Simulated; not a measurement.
Input file:

```
crystal:
  periodic: [false, false, false]
  atoms:
    - { symbol: O, position_ang: [-0.3391, 1.953, -0.1717] }
    - { symbol: P, position_ang: [0.7455, 0.8373, -0.269] }
    - { symbol: Si, position_ang: [0.4113, -0.2303, 1.653] }
    - { symbol: Si, position_ang: [-0.2154, -0.728, -1.4628] }
    - { symbol: H, position_ang: [-0.2493, 2.6859, -0.8849] }
    - { symbol: H, position_ang: [0.9249, 0.6473, 2.7741] }
    - { symbol: H, position_ang: [1.2712, -1.4801, 1.6544] }
    - { symbol: H, position_ang: [-0.9509, -0.5404, 1.869] }
    - { symbol: H, position_ang: [-1.6354, -1.0049, -0.8698] }
    - { symbol: H, position_ang: [-0.4249, -0.2266, -2.8237] }
    - { symbol: H, position_ang: [0.5277, -1.9703, -1.448] }
magnetization:
  spin_polarized: true
basis:
  gaussian: { orbitals: cc-pVDZ }
hamiltonian:
  xc: lda
relax:
  f_tol: 0.02
  max_steps: 50
output:
  orbitals: {}
```

Run with:

```sh
dft run input.yaml --threads 2 --pin off --max-ram 3072MiB --backend cpu --events-out ev --progress --plain --runs-dir out
```

The fields are those of the run's last geometry, not of the input's.

These are results of an electronic-structure code, UKS LDA/cc-pVDZ, not measurements.

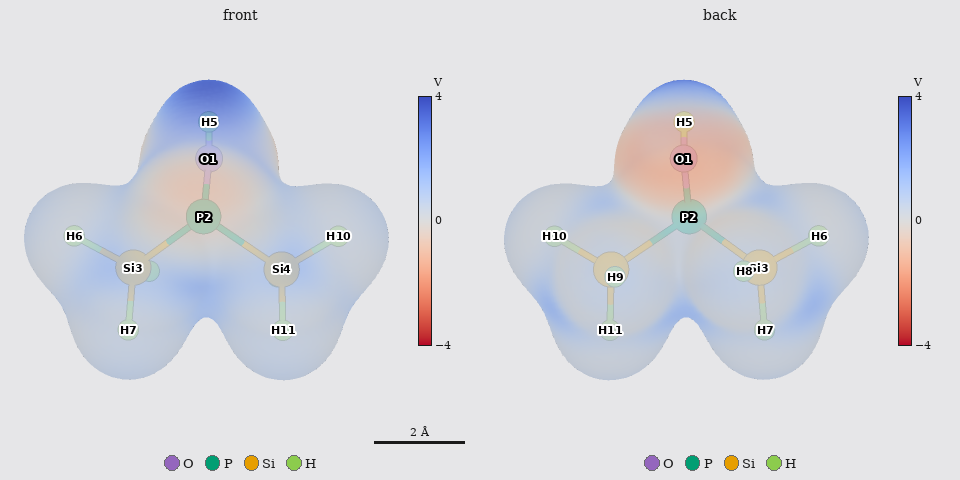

H7OPSi2. The molecular electrostatic potential painted on the density surface at 0.004 e/bohr³, seen from the front and from behind; the colour scale runs from red (negative) to blue (positive).

Where is the surface potential most negative and most positive?

Answer. The most negative region (about −1.3 V, or −30 kcal/mol for a unit charge) lies over O1, the most positive (about +3.4 V, or +78 kcal/mol for a unit charge) over H5. O1 is a likely acceptor of a hydrogen bond.

The LDA/cc-pVDZ relaxation behind this (11 atoms in its input) took 13 s of wall time on 2 threads of Intel Xeon Platinum 8488C (Sapphire Rapids), with a peak memory of 0.19 GiB. The host was shared, and the program was a development build.
